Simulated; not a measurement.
**GaGe: one candidate structure**

Where does GaGe go from the start given, GeS type (Pnma, No. 62)?

Computed with an electronic-structure code (DFT PBE, scalar-relativistic, plane waves, PAW, unless a step's input says otherwise).

### 1 Starting point

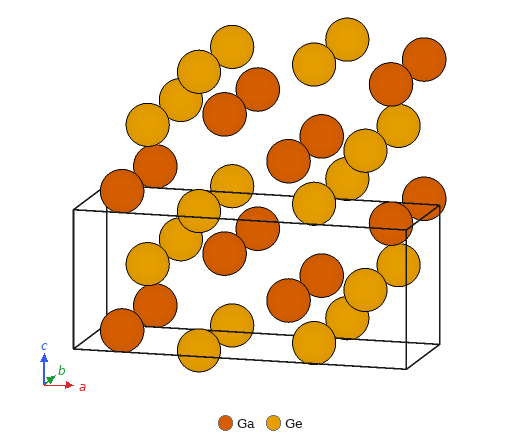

The starting structure, seen slightly off an axis (gallium orange, germanium amber). 1×2×2 cells are drawn.

Structure file:

```
Ga Ge
1.0
    11.13407    0.00000    0.00000
     0.00000    3.89266    0.00000
     0.00000    0.00000    4.58587
Ga Ge
4 4
Cartesian
  1.3472 0.9732 0.4861
  9.7868 2.9195 4.0998
  4.2198 2.9195 2.7790
  6.9143 0.9732 1.8068
  9.4862 0.9732 2.3067
  1.6478 2.9195 2.2792
  7.2149 2.9195 0.0138
  3.9192 0.9732 4.5721
```

### 2 Quick check of gap, pressure and forces

File input.yaml:

```yaml
crystal:
  lattice:
    - [11.1340677492, 0.0, 0.0]
    - [0.0, 3.8926577859, 0.0]
    - [0.0, 0.0, 4.5858708162]
  atoms:
    - { symbol: Ga, position: [0.121, 0.25, 0.106] }
    - { symbol: Ga, position: [0.879, 0.75, 0.894] }
    - { symbol: Ga, position: [0.379, 0.75, 0.606] }
    - { symbol: Ga, position: [0.621, 0.25, 0.394] }
    - { symbol: Ge, position: [0.852, 0.25, 0.503] }
    - { symbol: Ge, position: [0.148, 0.75, 0.497] }
    - { symbol: Ge, position: [0.648, 0.75, 0.003] }
    - { symbol: Ge, position: [0.352, 0.25, 0.997] }
basis:
  ecutwfc: 420
kpoints:
  mp_grid: { grid: [2, 6, 4] }
hamiltonian:
  xc: pbe
scf:
  occupations: { method: gaussian, width: 0.1 }
  lower_state_search: "off"
output:
  forces: true
  stress: true
  eigenvalues: true
```

Command:

```sh
$ dft run input.yaml --threads 1 --pin off --max-ram 2560MiB --backend cpu --events-out ev --progress --plain --runs-dir out
```

Standard output (excerpt; [...] marks lines left out):

```text
[...]
SCF converged after 8 iterations
Free energy (F): -32308.679417 eV
[...]
E sigma→0 (E₀):  -32308.670263 eV
Entropy (-TS):   -0.018308 eV (-2.288 meV/atom)
Fermi energy:    6.662881 eV
[...]
--- Forces (eV/Å), atoms counted from 1 ---
  atom   1  Ga    -0.42371824     0.00000000    -0.27095208
  atom   2  Ga     0.42371824     0.00000000     0.27095208
  atom   3  Ga     0.42371824     0.00000000    -0.27095208
  atom   4  Ga    -0.42371824     0.00000000     0.27095208
  atom   5  Ge     0.26930339     0.00000000    -0.28749946
  atom   6  Ge    -0.26930339     0.00000000     0.28749946
  atom   7  Ge    -0.26930339     0.00000000    -0.28749946
  atom   8  Ge     0.26930339     0.00000000     0.28749946
[...]
--- Stress (GPa, compression-positive) ---
       -4.638377      -0.000000       0.000000
       -0.000000      -3.373199       0.000000
        0.000000       0.000000      -6.318456
  P = ⅓ Tr σ = -4.7767 GPa (-47.767 kbar)
--- Band table (eV; the first three rows and the last of 24) ---
[...]
```

Wall time 21 s (1 thread of Arm Neoverse V2, shared host); peak memory 0.55 GiB.

The probe gives pressure -4.8 GPa, largest force 0.50 eV/Å, gap on this mesh none (metal). With stress or forces this large, a rough relaxation on a coarse mesh goes ahead of the careful one.

### 3 Coarse relaxation

input.yaml: that of step 2 with these lines changed.

```diff
@@ -17,3 +17,3 @@
 kpoints:
-  mp_grid: { grid: [2, 6, 4] }
+  mp_grid: { grid: [2, 4, 4] }
 hamiltonian:
@@ -27 +27,6 @@
   eigenvalues: true
+relax:
+  adjacent_minimum: "off"
+  f_tol: 0.04
+  max_steps: 70
+  cell: { stress_tol: 0.4 }
```

Command:

```sh
$ dft run input.yaml --threads 1 --pin off --max-ram 2560MiB --backend cpu --events-out ev --progress --plain --runs-dir out
```

Standard output:

```text
Warning: RAYON_NUM_THREADS=1 ignored (pool sized by the plan → 1); use --threads N
Engine: dft, aarch64-unknown-linux-gnu
Pseudopotentials: kind: paw
Pseudopotential: Ga, paw, valence charge 13, recommended cutoff 420 eV (normal), Ga.paw
Pseudopotential: Ge, paw, valence charge 14, recommended cutoff 420 eV (normal), Ge.paw
Functional definition: PBE
  parameter kappa = 0.804
  parameter beta = 0.06672455060314922
  exchange = pbe_x(kappa = kappa, mu = beta*pi^2/3)
  correlation = pbe_c(beta = beta)
Crystal: 8 atoms, lattice volume = 198.757 Å³
Basis set: ecut = 420 eV, 3863 PW (Γ), exchange–correlation on 150×54×64 points (8 copies of the dense FFT grid, shifted against one another)
Bands: 65, of which v1, the nominal top of the filled ones, is band 54 counted from 1 (53 counted from 0)
Symmetry: 8 space group operations
Space group: Pnma (ITA 62), of the structure as read, at distance tolerance 5.8e-5 Å
k-points: 18 of 32
Non-local potential: Ga, projectors of the file, l = 0: 2, l = 1: 2, l = 2: 3, l = 3: 1
Non-local potential: Ge, projectors of the file, l = 0: 2, l = 1: 2, l = 2: 3, l = 3: 1
PAW form: soft (Blöchl's): semilocal exchange-correlation on the pseudo side does not see the compensation charge
PAW one-centre angular grid: Ga, 590 points (default); XC on 64 Gauss nodes
PAW one-centre angular grid: Ge, 590 points (default); XC on 64 Gauss nodes
Initial density: superposition of atomic densities (neutral atoms: chi_scale 0, normalization atom), corrected by the library's trained network
Initial wavefunctions: pseudopotential atomic-orbital guess
Functional: x = pbe(κ = 0.804, μ = 0.2195149727645171), c = pbe(β = 0.06672455060314922)
SCF iter   1: F=—  HF=-32308.729839 eV  |F-HF|=—  |Δ(HF+E_count)|=         —  Δρ=2.44e-3  dr2=1.62e-2  ethr=1.77e-3  ⟨swp⟩=6.4  Hψ=4151  notcnv=0  defer=2
preconditioner: auto → Kerker (q_TF=auto, 2.465 Å⁻¹)  [metal: Δε(μ)=0.067 eV  Ē_g=18.368 eV  σ=0.100 eV  W_gap=0.36  n_scr=56 (ndim 8)  ℏωp=27.4 eV  f_vac=0.000  D(μ)=5.64/eV (n_scr^D=44)]
SCF iter   2: F=—  HF=-32308.724231 eV  |F-HF|=—  |Δ(HF+E_count)|=   5.61e-3  Δρ=1.66e-3  dr2=7.05e-3  ethr=1.50e-5  ⟨swp⟩=2.0  Hψ=1684  notcnv=0  defer=4
SCF iter   3: F=—  HF=-32308.724114 eV  |F-HF|=—  |Δ(HF+E_count)|=   1.17e-4  Δρ=1.02e-3  dr2=1.71e-3  ethr=6.53e-6  ⟨swp⟩=2.0  Hψ=1707  notcnv=0  defer=4
SCF iter   4: F=—  HF=-32308.722553 eV  |F-HF|=—  |Δ(HF+E_count)|=   1.56e-3  Δρ=3.64e-4  dr2=2.89e-4  ethr=1.58e-6  ⟨swp⟩=2.0  Hψ=1705  notcnv=0  defer=4
SCF iter   5: F=—  HF=-32308.722505 eV  |F-HF|=—  |Δ(HF+E_count)|=   4.80e-5  Δρ=1.31e-4  dr2=5.74e-5  ethr=2.68e-7  ⟨swp⟩=2.0  Hψ=2061  notcnv=0  defer=4
SCF iter   6: F=—  HF=-32308.722554 eV  |F-HF|=—  |Δ(HF+E_count)|=   4.96e-5  Δρ=1.25e-4  dr2=2.05e-5  ethr=5.31e-8  ⟨swp⟩=2.0  Hψ=2067  notcnv=0  defer=4
SCF iter   7: F=—  HF=-32308.722544 eV  |F-HF|=—  |Δ(HF+E_count)|=   1.01e-5  Δρ=5.20e-5  dr2=4.06e-6  ethr=1.89e-8  ⟨swp⟩=2.3  Hψ=1952  notcnv=0  defer=4
SCF iter   8: F=—  HF=-32308.722543 eV  |F-HF|=—  |Δ(HF+E_count)|=   6.34e-7  Δρ=6.23e-6  dr2=1.17e-7  ethr=3.76e-9  ⟨swp⟩=2.0  Hψ=1707  notcnv=0  defer=4
SCF iter   9: F=-32308.722543 eV  HF=-32308.722544 eV  |F-HF|=3.16e-8  |Δ(HF+E_count)|=   2.60e-8  Δρ=4.09e-6  dr2=2.06e-8  ethr=9.26e-11  ⟨swp⟩=8.7  Hψ=4884  notcnv=0
SCF 1 converged in 9 iterations: F = -32308.722543 eV  dr2 = 2.06e-8
relax step   1: F+E_penalty+E_count = -32308.72254347 eV  Δ(F+E_penalty+E_count) = +0.000e0 eV  max|allowed force component| = 4.161e-1 eV/Å  Δτ_max = 0.0000 Å  P = -4.678 GPa  Ω = 198.757 Å³  (9 SCF iters, dr2 threshold 1.00e-7 eV, accepted)
[... from here on, the SCF cycles and remarks between the steps are left out ...]
relax step   2: F+E_penalty+E_count = -32309.79049815 eV  Δ(F+E_penalty+E_count) = -1.068e0 eV  max|allowed force component| = 5.258e-1 eV/Å  Δτ_max = 0.1076 Å  P = -3.341 GPa  Ω = 176.451 Å³  energy of the carried Pulay correction = +4.245e-3 eV  (8 SCF iters, dr2 threshold 8.00e-7 eV, accepted)
relax step   3: F+E_penalty+E_count = -32310.59836969 eV  Δ(F+E_penalty+E_count) = -8.079e-1 eV  max|allowed force component| = 3.473e-1 eV/Å  Δτ_max = 0.1976 Å  P = -1.231 GPa  Ω = 161.079 Å³  energy of the carried Pulay correction = +7.479e-3 eV  (7 SCF iters, dr2 threshold 8.00e-7 eV, accepted)
relax step   4: F+E_penalty+E_count = -32310.52549129 eV  Δ(F+E_penalty+E_count) = +7.288e-2 eV  max|allowed force component| = 1.191e-1 eV/Å  Δτ_max = 0.1239 Å  P = +5.731 GPa  Ω = 144.972 Å³  energy of the carried Pulay correction = +1.118e-2 eV  (8 SCF iters, dr2 threshold 8.00e-7 eV, rejected (line search))
relax step   5: F+E_penalty+E_count = -32310.73286856 eV  Δ(F+E_penalty+E_count) = -1.345e-1 eV  max|allowed force component| = 1.086e-1 eV/Å  Δτ_max = 0.0943 Å  P = -0.436 GPa  Ω = 158.119 Å³  energy of the carried Pulay correction = +8.133e-3 eV  (10 SCF iters, accepted)
relax step   6: F+E_penalty+E_count = -32310.78541833 eV  Δ(F+E_penalty+E_count) = -5.255e-2 eV  max|allowed force component| = 1.263e-1 eV/Å  Δτ_max = 0.1000 Å  P = -0.297 GPa  Ω = 157.304 Å³  energy of the carried Pulay correction = +8.315e-3 eV  (7 SCF iters, dr2 threshold 8.00e-7 eV, accepted)
relax step   7: F+E_penalty+E_count = -32310.85422469 eV  Δ(F+E_penalty+E_count) = -6.881e-2 eV  max|allowed force component| = 1.691e-1 eV/Å  Δτ_max = 0.1458 Å  P = +0.245 GPa  Ω = 155.615 Å³  energy of the carried Pulay correction = +8.696e-3 eV  (7 SCF iters, dr2 threshold 8.00e-7 eV, accepted)
relax step   8: F+E_penalty+E_count = -32310.93300369 eV  Δ(F+E_penalty+E_count) = -7.878e-2 eV  max|allowed force component| = 1.907e-1 eV/Å  Δτ_max = 0.1968 Å  P = +0.191 GPa  Ω = 155.526 Å³  energy of the carried Pulay correction = +8.716e-3 eV  (7 SCF iters, dr2 threshold 8.00e-7 eV, accepted)
relax step   9: F+E_penalty+E_count = -32310.89644499 eV  Δ(F+E_penalty+E_count) = +3.656e-2 eV  max|allowed force component| = 3.619e-1 eV/Å  Δτ_max = 0.1945 Å  P = -0.741 GPa  Ω = 158.093 Å³  energy of the carried Pulay correction = +8.139e-3 eV  (8 SCF iters, dr2 threshold 8.00e-7 eV, rejected (line search))
relax step  10: F+E_penalty+E_count = -32310.98212750 eV  Δ(F+E_penalty+E_count) = -4.912e-2 eV  max|allowed force component| = 4.448e-2 eV/Å  Δτ_max = 0.0949 Å  P = +0.107 GPa  Ω = 155.351 Å³  energy of the carried Pulay correction = +8.755e-3 eV  (9 SCF iters, accepted)
relax step  11: F+E_penalty+E_count = -32311.04762376 eV  Δ(F+E_penalty+E_count) = -6.550e-2 eV  max|allowed force component| = 9.578e-2 eV/Å  Δτ_max = 0.0619 Å  P = +0.317 GPa  Ω = 154.392 Å³  energy of the carried Pulay correction = +8.973e-3 eV  (7 SCF iters, dr2 threshold 8.00e-7 eV, accepted)
relax step  12: F+E_penalty+E_count = -32310.97041329 eV  Δ(F+E_penalty+E_count) = +7.721e-2 eV  max|allowed force component| = 1.162e-1 eV/Å  Δτ_max = 0.0693 Å  P = +0.675 GPa  Ω = 153.326 Å³  energy of the carried Pulay correction = +9.217e-3 eV  (7 SCF iters, dr2 threshold 8.00e-7 eV, rejected (line search))
relax step  13: F+E_penalty+E_count = -32311.07087390 eV  Δ(F+E_penalty+E_count) = -2.325e-2 eV  max|allowed force component| = 4.062e-2 eV/Å  Δτ_max = 0.0747 Å  P = +0.114 GPa  Ω = 154.388 Å³  energy of the carried Pulay correction = +8.974e-3 eV  (7 SCF iters, accepted)
relax step  14: F+E_penalty+E_count = -32311.07212631 eV  Δ(F+E_penalty+E_count) = -1.252e-3 eV  max|allowed force component| = 2.852e-2 eV/Å  Δτ_max = 0.0750 Å  P = -0.416 GPa  Ω = 155.845 Å³  energy of the carried Pulay correction = +8.644e-3 eV  (7 SCF iters, dr2 threshold 8.00e-7 eV, accepted)
relax step  15: F+E_penalty+E_count = -32311.07612705 eV  Δ(F+E_penalty+E_count) = -4.001e-3 eV  max|allowed force component| = 1.150e-2 eV/Å  Δτ_max = 0.0386 Å  P = +0.012 GPa  Ω = 154.637 Å³  energy of the carried Pulay correction = +8.918e-3 eV  (6 SCF iters, dr2 threshold 8.00e-7 eV, accepted)
relax step  16: F+E_penalty+E_count = -32311.06761811 eV  Δ(F+E_penalty+E_count) = +8.509e-3 eV  max|allowed force component| = 1.156e-2 eV/Å  Δτ_max = 0.0000 Å  P = -0.001 GPa  Ω = 154.637 Å³  stress off target by 2.73e-1 GPa  SCF on the basis re-selected at this cell (its energy is not comparable with the rows above)  (6 SCF iters)
basis re-selected at this cell: Δ(F+E_penalty+E_count) = +8.509e-3 eV, ΔP = -0.013 GPa vs the last step (what re-selecting the basis moved, of the pressure what is left beyond the Pulay correction that the steps carried, after the strain that the cell walked since its last selection, with what the two solves' SCF thresholds leave and, on support functions, any second-order correction that the steps lacked; it is no measure of the basis error at this ecutwfc). The dense FFT grid was sized anew with the basis: this SCF ran on 75×24×30 points, the steps before it on 75×27×32, so part of this shift can come from that change (see relax.cell in the input reference). This SCF's stress stands 2.73e-1 GPa from its target on what of the cell is left free (relax.cell.stress_tol is 4.00e-1 GPa) and its largest allowed force component is 1.16e-2 eV/Å (relax.f_tol is 4.00e-2 eV/Å): within both
SCF converged after 6 iterations
Free energy (F): -32311.067618 eV
Harris-Foulkes:  -32311.067618 eV  (|F-HF|=3.27e-10)
Internal energy: -32311.063886 eV  (E = F + TS)
E sigma→0 (E₀):  -32311.065752 eV
Entropy (-TS):   -0.003732 eV (-0.467 meV/atom)
Fermi energy:    10.078089 eV
--- Per-component energies (eV) ---
  E_band       = -647.684696
  E_kinetic    = 900.904133
  E_local      = -16099.317747  (includes V_loc(G=0)·N_el)
  E_nonlocal   = 3356.416605
  E_hartree    = 7274.066049
  E_xc         = -578.569456
  E_vxc        = -489.499567  (∫ρ·V_xc dr)
  E_paw        = -16016.488508  (= ΣΔE_a)
  E_vpaw       = -2864.321892  (= ΣTr[D̂ρ^β])
  E_aug_tail   = 0.000825  (compensation charges beyond the density's cutoff)
  E_ewald      = -11148.075788
  E_smearing   = -0.003732  (= −TS)
  E_closure    = -0.000000  (closes the sum)
  Σ components = -32311.067618   (vs F -32311.067618, Δ=0.00e0)
--- Forces (eV/Å), atoms counted from 1 ---
  atom   1  Ga     0.00256037     0.00000000    -0.00520017
  atom   2  Ga    -0.00256037    -0.00000000     0.00520017
  atom   3  Ga    -0.00256037     0.00000000    -0.00520017
  atom   4  Ga     0.00256037    -0.00000000     0.00520017
  atom   5  Ge    -0.01155837    -0.00000000    -0.00193549
  atom   6  Ge     0.01155837     0.00000000     0.00193549
  atom   7  Ge     0.01155837    -0.00000000    -0.00193549
  atom   8  Ge    -0.01155837     0.00000000     0.00193549
  max |Σ_I F_I| component: 8.67e-19 eV/Å
--- Stress (GPa, compression-positive) ---
        0.102324       0.000000       0.000000
        0.000000       0.167629       0.000000
        0.000000       0.000000      -0.273118
  P = ⅓ Tr σ = -0.0011 GPa (-0.011 kbar)
--- Band table (eV; the first three rows and the last of 18) ---
  k-point 0: bands = ["-14.6674", "-14.6650", "-14.6644", "-14.6635", "-14.6556", "-14.6545", "-14.6520", "-14.6513", "-14.6495", "-14.6469", "-14.6466", "-14.6429", "-14.6368", "-14.6348", "-14.6320", "-14.6320", "-14.6292", "-14.6291", "-14.6286", "-14.6215", "-5.1346", "-5.0832", "-5.0798", "-5.0566", "-5.0498", "-5.0326", "-5.0322", "-5.0135", "-5.0114", "-5.0036", "-5.0025", "-4.9994", "-4.9958", "-4.9926", "-4.9862", "-4.9818", "-4.9792", "-4.9773", "-4.9683", "-4.9508", "-2.1667", "-0.9488", "-0.9001", "1.7298", "4.7895", "6.0576", "6.3454", "6.8886", "6.9371", "7.5392", "7.5690", "9.5334", "10.3763", "10.4344", "10.4554", "10.5237", "10.9463", "11.6459", "11.6988", "13.4458", "14.5031", "14.7374", "15.7007", "16.0326", "17.4105"]
[... 3 lines left out ...]
--- Relaxed structure (15 steps of the walk, 12 accepted, 1 SCFs on fresh bases) ---
  F+E_penalty+E_count = -32311.06761811 eV   max|allowed force component| = 1.156e-2 eV/Å   (the final SCF, on the basis selected at the relaxed cell)
  cell:  # Å, volume = 154.6367 Å³
    - [10.77492364867398, 7.699027105059749e-33, -3.0497239183148644e-32]
    - [2.6917096679710195e-33, 3.359352622115118, -5.973548077465887e-33]
    - [-1.1653063030810478e-32, -7.037330611708224e-33, 4.272114649421856]
  atoms:
    - { symbol: Ga, position: [0.12314145744847255, 0.25000000000000006, 0.19029449331111878] }
    - { symbol: Ga, position: [0.8768585425515278, 0.7500000000000001, 0.8097055066888815] }
    - { symbol: Ga, position: [0.37685854255152745, 0.7500000000000001, 0.6902944933111189] }
    - { symbol: Ga, position: [0.6231414574484727, 0.25000000000000006, 0.3097055066888813] }
    - { symbol: Ge, position: [0.8743929551044315, 0.25000000000000006, 0.30470198670206877] }
    - { symbol: Ge, position: [0.12560704489556848, 0.7500000000000001, 0.6952980132979313] }
    - { symbol: Ge, position: [0.6256070448955685, 0.7500000000000001, -0.19529801329793117] }
    - { symbol: Ge, position: [0.37439295510443155, 0.25000000000000006, 1.1952980132979312] }
```

Wall time 5.1 min (1 thread of Arm Neoverse V2, shared host); peak memory 0.53 GiB.

Relaxation path:

| step | energy from step 1 (eV/cell) | largest force component (eV/Å) | pressure (GPa) | volume (Å³) |
| --- | --- | --- | --- | --- |
| 1 | 0.0000 | 0.4161 | -4.68 | 198.76 |
| 2 | -1.0680 | 0.5258 | -3.34 | 176.45 |
| 3 | -1.8758 | 0.3473 | -1.23 | 161.08 |
| 4 | -1.8029 | 0.1191 | 5.73 | 144.97 |
| 5 | -2.0103 | 0.1086 | -0.44 | 158.12 |
| 6 | -2.0629 | 0.1263 | -0.30 | 157.30 |
| 7 | -2.1317 | 0.1691 | 0.25 | 155.62 |
| 8 | -2.2105 | 0.1907 | 0.19 | 155.53 |
| 9 | -2.1739 | 0.3619 | -0.74 | 158.09 |
| 10 | -2.2596 | 0.0445 | 0.11 | 155.35 |
| 11 | -2.3251 | 0.0958 | 0.32 | 154.39 |
| 12 | -2.2479 | 0.1162 | 0.67 | 153.33 |
| 13 | -2.3483 | 0.0406 | 0.11 | 154.39 |
| 14 | -2.3496 | 0.0285 | -0.42 | 155.84 |
| 15 | -2.3536 | 0.0115 | 0.01 | 154.64 |
| 16 | -2.3451 | 0.0116 | 0.00 | 154.64 |

Step 1 is the start. Step 16 repeats the geometry before it on a plane-wave basis chosen anew for that cell, so its energy need not be comparable with the rows above. Steps 4, 9, 12 were tried and not accepted.

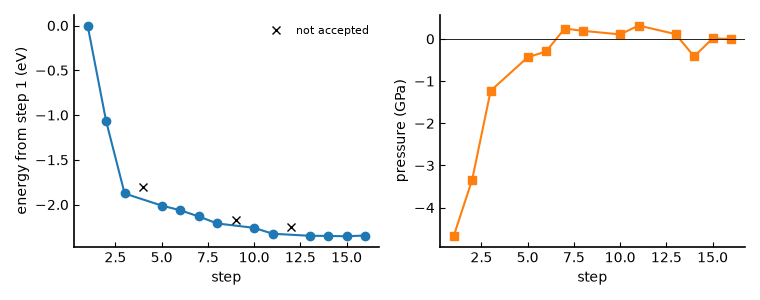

Energy and pressure along the relaxation.

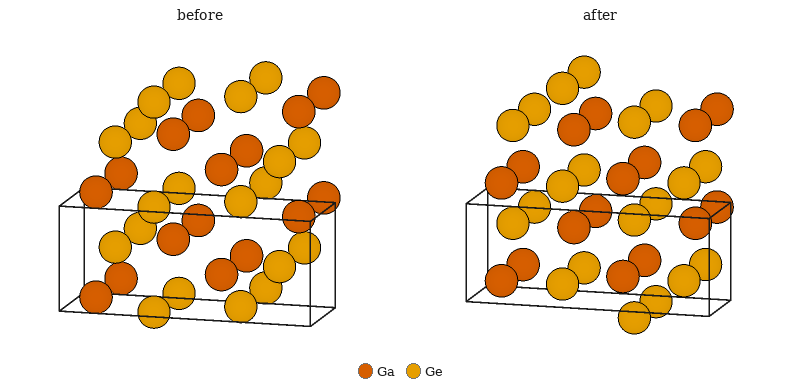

The structure before (left) and after (right) the relaxation, drawn at the same scale.

|  | before | after | change |
| --- | --- | --- | --- |
| a (Å) | 11.134 | 10.775 | -3.2 % |
| b (Å) | 3.893 | 3.359 | -13.7 % |
| c (Å) | 4.586 | 4.272 | -6.8 % |
| volume (Å³/atom) | 24.84 | 19.33 | -22.2 % |
| shortest distance (Å) | 2.620 | 2.701 | +3.1 % |
| space group (0.01 Å) | Pnma | Pnma | same |

Forces and stress were held to the start's 8 operations: a distortion of lower symmetry was not tested.

[end of part 1 of 3]
